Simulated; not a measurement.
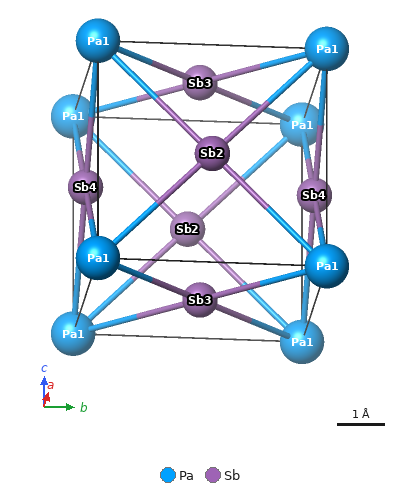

The structure (ball-and-stick view of the cell of the calculation, seen at an oblique angle; atoms are numbered from 1 in the order of the input).

## Single-point calculation of PaSb3

- system: PaSb3 (Pm-3m, 4 atoms in the cell)
- method: DFT PBE, scalar-relativistic, plane waves, PAW, spin-polarised

The structure was built on a prototype by a generator; it need not be a known phase. It belongs to a series of runs on one base structure; here: volume 30.686 Å³/atom. Figures and captions count atoms from 1; the log counts them from 0 in places.

Input:
```yaml
crystal:
  lattice:
    - [4.9697242457, 0.0, 0.0]
    - [0.0, 4.9697242457, 0.0]
    - [0.0, 0.0, 4.9697242457]
  atoms:
    - { symbol: Pa, position: [0.0, 0.0, 0.0], spin: 0.05 }
    - { symbol: Sb, position: [0.0, 0.5, 0.5] }
    - { symbol: Sb, position: [0.5, 0.5, 0.0] }
    - { symbol: Sb, position: [0.5, 0.0, 0.5] }
basis:
  ecutwfc: 420
  ecutrho_ratio: 4
kpoints:
  mp_grid: { grid: [4, 4, 4] }
hamiltonian:
  xc: pbe
scf:
  occupations: { method: gaussian, width: 0.05 }
output:
  forces: true
  stress: true
  eigenvalues: true
  populations: true
magnetization:
  spin_polarized: true
```

Launch command:
```bash
dft run input.yaml --threads 2 --pin off --max-ram 3072MiB --backend cpu --events-out ev --progress --plain --runs-dir out
```

What the program printed:
```
Warning: where an SCF of this run starts from atoms to list the orders of its open shells, Pa (site 0, from 0) starts with 1.24 μB on its 5f shell, in the place of the 0.05 μB that the deck gives it: an open f shell starts with all that it can hold by Hund's first rule. To start from spheres of the given moment, type scf.initial_density.shell_occupations: []
Pa: projections on atomic orbitals take those of the free atom [Xe 4f14 5d10] 5f2 6s2 6p6 6d1 7s2, of charge +0.00 (hamiltonian.pseudopotentials.projection_atoms); the dataset's partial waves leave at most 6.5e-5 of an orbital's norm unspanned inside its sphere
band count auto-derived: 39 (N_el = 58.0; filled up to band 29; 35 by the electrons, moments and atoms)
Engine: dft, aarch64-unknown-linux-gnu
Pseudopotentials: kind: paw
Pseudopotential: Pa, paw, valence charge 13, recommended cutoff 420 eV (normal), Pa.paw
Pseudopotential: Sb, paw, valence charge 15, recommended cutoff 420 eV (normal), Sb.paw
Functional definition: PBE
  parameter kappa = 0.804
  parameter beta = 0.06672455060314922
  exchange = pbe_x(kappa = kappa, mu = beta*pi^2/3)
  correlation = pbe_c(beta = beta)
Crystal: 4 atoms, lattice volume = 122.743 Å³
Basis set: ecut = 420 eV, 2373 PW (Γ), exchange–correlation on 72×72×72 points (8 copies of the dense FFT grid, shifted against one another)
Bands: 39, of which v1, the nominal top of the filled ones, is band 29 counted from 1 (28 counted from 0)
Symmetry: 48 space group operations
Space group: Pm-3m (ITA 221), of the structure as read, at distance tolerance 5.0e-5 Å
Magnetic group: BNS 221.92 (UNI 1594), of the structure as read, at distance tolerance 5.0e-5 Å
k-points: 10 of 64
Non-local potential: Pa, projectors of the file, l = 0: 3, l = 1: 2, l = 2: 2, l = 3: 3
Non-local potential: Sb, projectors of the file, l = 0: 2, l = 1: 2, l = 2: 2, l = 3: 2
PAW form: soft (Blöchl's): semilocal exchange-correlation on the pseudo side does not see the compensation charge
PAW one-centre angular grid: Pa, 590 points (default); XC on 64 Gauss nodes
PAW one-centre angular grid: Sb, 590 points (default); XC on 64 Gauss nodes
Initial density: superposition of atomic densities (chi_scale 0.1, normalization cell, long waves kept (reshape's long-wave potential 0.00 eV rms))
Starting moments: Σ|m| = 0.05 μB on 1 of 4 sites
Initial wavefunctions: pseudopotential atomic-orbital guess
Functional: x = pbe(κ = 0.804, μ = 0.2195149727645171), c = pbe(β = 0.06672455060314922)
iter 1 solved again at ethr=2.42e-3 eV; its pass at ethr=3.10e-3 eV (dr2=1.40e0 eV) is discarded
SCF iter   1: F=—  HF=-33101.955084 eV  |F-HF|=—  |Δ(HF+E_count)|=         —  Δρ=2.73e-2 (↑2.54e-2 ↓2.73e-2)  dr2=1.42e0  dr2_m=6.37e-1  M=0.095 μB ∫|m|=0.317 μB  β_m=0.30  ethr=2.42e-3  ⟨swp⟩=1.0  Hψ=3920  notcnv=0
Mixer restart at iter 1: flushing history
preconditioner: auto → Resta (q_TF=auto, 2.408 Å⁻¹)  ε∞=9.6  [insulator: Δε(μ)=0.121 eV  Ē_g=5.100 eV  σ=0.050 eV  W_gap=0.70  n_scr=26 (ndim 8)  ℏωp=15.0 eV  f_vac=0.000  D(μ)=3.83/eV (n_scr^D=26)  ε∞_Penn≈9.6]
spin=Collinear: Resta preconditioning applied to the charge; magnetization (m = ρ↑ − ρ↓) channel mixes plain (no charge-response kernel on spin).
SCF iter   2: F=—  HF=-33101.761197 eV  |F-HF|=—  |Δ(HF+E_count)|=   1.94e-1  Δρ=1.94e-2 (↑1.78e-2 ↓1.94e-2)  dr2=6.85e-1  dr2_m=3.19e-1  M=0.095 μB ∫|m|=0.278 μB  β_m=0.64  ethr=2.42e-3  ⟨swp⟩=1.6  Hψ=896  notcnv=0  defer=1
SCF iter   3: F=—  HF=-33101.663531 eV  |F-HF|=—  |Δ(HF+E_count)|=   9.77e-2  Δρ=2.42e-3 (↑1.56e-3 ↓2.42e-3)  dr2=2.33e-2  dr2_m=6.83e-4  M=0.115 μB ∫|m|=0.172 μB  β_m=0.74  ethr=1.18e-3  ⟨swp⟩=3.9  Hψ=1626  notcnv=0  defer=21
SCF iter   4: F=—  HF=-33101.689905 eV  |F-HF|=—  |Δ(HF+E_count)|=   2.64e-2  Δρ=1.18e-3 (↑9.31e-4 ↓1.18e-3)  dr2=6.40e-3  dr2_m=4.90e-5  M=0.104 μB ∫|m|=0.138 μB  β_m=0.87  ethr=4.01e-5  ⟨swp⟩=2.2  Hψ=1441  notcnv=0  defer=52
SCF iter   5: F=—  HF=-33101.702590 eV  |F-HF|=—  |Δ(HF+E_count)|=   1.27e-2  Δρ=3.01e-4 (↑3.01e-4 ↓3.01e-4)  dr2=6.89e-4  dr2_m=2.31e-6  M=0.096 μB ∫|m|=0.110 μB  β_m=0.93  ethr=1.10e-5  ⟨swp⟩=2.5  Hψ=1517  notcnv=0  defer=53
SCF iter   6: F=—  HF=-33101.702869 eV  |F-HF|=—  |Δ(HF+E_count)|=   2.80e-4  Δρ=1.54e-4 (↑1.16e-4 ↓1.54e-4)  dr2=1.42e-5  dr2_m=1.56e-5  M=0.100 μB ∫|m|=0.113 μB  β_m=0.92  ethr=1.19e-6  ⟨swp⟩=2.0  Hψ=1530  notcnv=0  defer=55
SCF iter   7: F=—  HF=-33101.702886 eV  |F-HF|=—  |Δ(HF+E_count)|=   1.71e-5  Δρ=6.36e-5 (↑6.36e-5 ↓6.13e-5)  dr2=1.31e-6  dr2_m=4.11e-6  M=0.102 μB ∫|m|=0.117 μB  β_m=0.96  ethr=2.45e-8  ⟨swp⟩=2.0  Hψ=1371  notcnv=0  defer=53
SCF iter   8: F=—  HF=-33101.702887 eV  |F-HF|=—  |Δ(HF+E_count)|=   7.10e-7  Δρ=3.48e-5 (↑3.45e-5 ↓3.48e-5)  dr2=5.39e-8  dr2_m=1.33e-6  M=0.105 μB ∫|m|=0.120 μB  β_m=0.98  ethr=2.25e-9  ⟨swp⟩=2.0  Hψ=1357  notcnv=0  defer=53
SCF iter   9: F=—  HF=-33101.702887 eV  |F-HF|=—  |Δ(HF+E_count)|=   1.06e-7  Δρ=2.37e-5 (↑2.37e-5 ↓1.95e-5)  dr2=4.42e-8  dr2_m=5.17e-7  M=0.107 μB ∫|m|=0.122 μB  β_m=0.99  ethr=9.29e-11  ⟨swp⟩=2.1  Hψ=1367  notcnv=0  defer=53
SCF iter  10: F=—  HF=-33101.702887 eV  |F-HF|=—  |Δ(HF+E_count)|=   1.95e-7  Δρ=4.11e-6 (↑3.99e-6 ↓4.11e-6)  dr2=7.36e-9  dr2_m=1.68e-8  M=0.109 μB ∫|m|=0.125 μB  β_m=0.99  ethr=7.63e-11  ⟨swp⟩=2.5  Hψ=1471  notcnv=0  defer=53
SCF iter  11: F=-33101.702887 eV  HF=-33101.702887 eV  |F-HF|=9.00e-9  |Δ(HF+E_count)|=   6.29e-9  Δρ=1.16e-6 (↑1.16e-6 ↓1.02e-6)  dr2=1.13e-8  dr2_m=2.20e-11  M=0.110 μB ∫|m|=0.126 μB  ethr=1.27e-11  ⟨swp⟩=7.5  Hψ=3087  notcnv=0
SCF 1 converged in 11 iterations: F = -33101.702887 eV  dr2 = 1.13e-8
  greatest PAW one-centre occupation: 0.996 electrons in one spin orbital (limit 2), on the Sb atom at site 3 (counted from 0), in its partial waves of l = 2
```

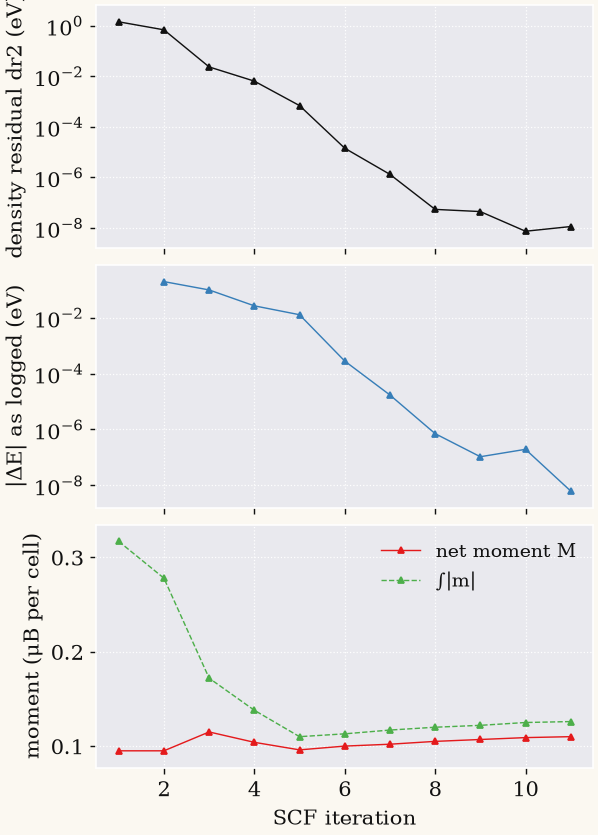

Convergence of the self-consistent field: density residual dr2, size of the energy change and magnetic moment against the SCF iteration. The residual falls almost steadily, with no more than small rises. The net moment stays at 0.1 μB per cell.

```
SCF converged after 11 iterations
Magnetization: 0.1095 μB (29.0548 up, 28.9452 down)
Absolute magnetization: 0.1257 μB (∫|ρ↑−ρ↓|, with the PAW one-centre terms)
Spin contamination: 0.0007 ħ² per cell (⟨S²⟩ above its minimum at these occupations)
Per-site moments (μB) at R_I (Å): [(0.10898524587328152, 1.4495768573391887), (-0.0024453355228964656, 1.4495768573391887), (-0.002445335522896488, 1.4495768573391887), (-0.0024453355228958537, 1.4495768573391887)]
Free energy (F): -33101.702887 eV
Harris-Foulkes:  -33101.702887 eV  (|F-HF|=9.00e-9)
Internal energy: -33101.696167 eV  (E = F + TS)
E sigma→0 (E₀):  -33101.699527 eV
Entropy (-TS):   -0.006721 eV (-1.680 meV/atom)
Fermi energy:    11.629108 eV
--- Per-component energies (eV) ---
  E_band       = -482.776188
  E_kinetic    = 857.441511
  E_local      = -5050.146849  (includes V_loc(G=0)·N_el)
  E_nonlocal   = 1285.311911
  E_hartree    = 2236.921840
  E_xc         = -643.240687
  E_vxc        = -457.720037  (∫ρ·V_xc dr)
  E_paw        = -26192.044574  (= ΣΔE_a)
  E_vpaw       = -1591.507691  (= ΣTr[D̂ρ^β])
  E_aug_tail   = -0.000001  (compensation charges beyond the density's cutoff)
  E_ewald      = -5595.939316
  E_smearing   = -0.006721  (= −TS)
  E_closure    = 0.000000  (closes the sum)
  Σ components = -33101.702887   (vs F -33101.702887, Δ=0.00e0)
--- Forces (eV/Å), atoms counted from 1 ---
  atom   1  Pa    -0.00000000     0.00000000    -0.00000000
  atom   2  Sb     0.00000000     0.00000000     0.00000000
  atom   3  Sb     0.00000000     0.00000000    -0.00000000
  atom   4  Sb     0.00000000    -0.00000000     0.00000000
  max |Σ_I F_I| component: 2.05e-28 eV/Å
--- Stress (GPa, compression-positive) ---
       -8.660432      -0.000000       0.000000
       -0.000000      -8.660432       0.000000
        0.000000       0.000000      -8.660432
  P = ⅓ Tr σ = -8.6604 GPa (-86.604 kbar)
--- Band table (eV; the first three rows and the last of 20) ---
  k-point 0 ↑: bands = ["-31.0965", "-17.4521", "-17.4255", "-17.4255", "-17.4255", "-17.4149", "-17.4149", "-17.3566", "-17.3566", "-17.3566", "-17.3097", "-17.3097", "-17.3080", "-17.3080", "-17.3080", "-17.2720", "-7.6180", "-7.6180", "-7.6180", "0.1399", "3.8123", "3.8123", "8.0535", "8.0535", "8.0535", "10.6149", "10.6149", "10.6149", "11.9345", "12.1351", "12.1351", "12.1351", "12.2379", "12.2379", "12.3091", "12.3424", "12.3424", "12.3424", "13.2625"]
  k-point 1 ↑: bands = ["-31.0962", "-17.4475", "-17.4252", "-17.4195", "-17.4156", "-17.4156", "-17.4148", "-17.3668", "-17.3668", "-17.3566", "-17.3094", "-17.3085", "-17.3085", "-17.3083", "-17.3048", "-17.2766", "-7.6547", "-7.6116", "-7.6116", "0.5348", "3.0680", "3.9292", "8.0973", "8.0973", "8.5637", "9.5626", "10.1905", "10.1905", "11.8382", "11.8957", "11.9595", "11.9595", "12.0787", "12.3714", "12.3714", "12.4061", "12.4534", "13.1352", "13.3972"]
  k-point 2 ↑: bands = ["-31.0959", "-17.4403", "-17.4267", "-17.4249", "-17.4147", "-17.3916", "-17.3916", "-17.3910", "-17.3910", "-17.3566", "-17.3091", "-17.3090", "-17.3090", "-17.3087", "-17.2971", "-17.2840", "-7.6907", "-7.6051", "-7.6051", "1.3592", "1.9496", "4.0609", "8.1107", "8.1107", "8.8523", "9.5859", "9.9923", "9.9923", "10.7639", "11.8678", "11.9332", "11.9332", "12.0538", "12.0558", "12.4404", "12.4404", "12.5592", "12.6506", "12.6506"]
  k-point 9 ↓: bands = ["-31.0318", "-17.4320", "-17.4320", "-17.4320", "-17.3938", "-17.3938", "-17.3938", "-17.3902", "-17.3902", "-17.3902", "-17.3233", "-17.3020", "-17.3020", "-17.2908", "-17.2908", "-17.2908", "-7.6106", "-7.6106", "-7.6106", "2.5017", "2.5017", "2.5017", "6.4354", "7.9311", "7.9311", "7.9311", "11.6390", "11.6390", "11.6390", "11.8006", "11.9377", "11.9377", "11.9377", "12.1693", "13.7393", "13.7393", "14.0445", "14.0445", "14.0445"]
--- Löwdin populations: 4 sites ---
  site symbol       q [e]    m [muB]
     0     Pa     13.1652     0.1221
     1     Sb     14.9027    -0.0044
     2     Sb     14.9027    -0.0044
     3     Sb     14.9027    -0.0044
  spilling = 0.002184 (of n_electrons = 58.000000)
```

File populations.tsv:
```
# site	symbol	l	j	q_up	q_dn
# orbitals = lowdin
# n_electrons = 58.000000
# spilling = 0.002184
# projection_atom_Pa: [Xe 4f14 5d10] 5f2 6s2 6p6 6d1 7s2
0	Pa	0_6S	-	0.982195	0.982271
0	Pa	0_7S	-	0.276946	0.276288
0	Pa	1_6P	-	2.990436	2.990442
0	Pa	2_6D	-	1.352225	1.349916
0	Pa	3_5F	-	1.041861	0.922632
1	Sb	0_5S	-	0.873191	0.873883
1	Sb	1_5P	-	1.577491	1.581243
1	Sb	2_4D	-	4.998454	4.998446
2	Sb	0_5S	-	0.873191	0.873883
2	Sb	1_5P	-	1.577491	1.581243
2	Sb	2_4D	-	4.998454	4.998446
3	Sb	0_5S	-	0.873191	0.873883
3	Sb	1_5P	-	1.577491	1.581243
3	Sb	2_4D	-	4.998454	4.998446
```

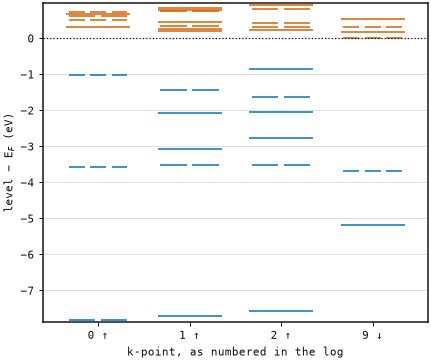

Kohn–Sham levels near the Fermi level (dotted) at the few k-points that the log prints; levels within 0.02 eV of each other stand side by side. The system is metallic on the full mesh.

Key numbers:

```tsv
quantity	value
outcome	converged
space group (tolerance 0.01 Å)	Pm-3m (221)
electrons treated	58
free energy	−33101.7029 eV
Fermi energy	11.629 eV
gap on the k-point mesh	none (metallic)
net moment of the cell	0.11 μB
integrated absolute moment	0.13 μB
pressure	−8.66 GPa
largest force (length of the vector)	under 0.001 eV/Å
hardware	2 threads of an Arm (aarch64) CPU, shared host
wall time	12 s (CPU time 22 s)
peak memory	0.46 GiB
```

Remarks:

Spin–orbit coupling is left out, which matters for Pa. The cell is under a tension of 8.7 GPa at this level, so it is not at its equilibrium volume.
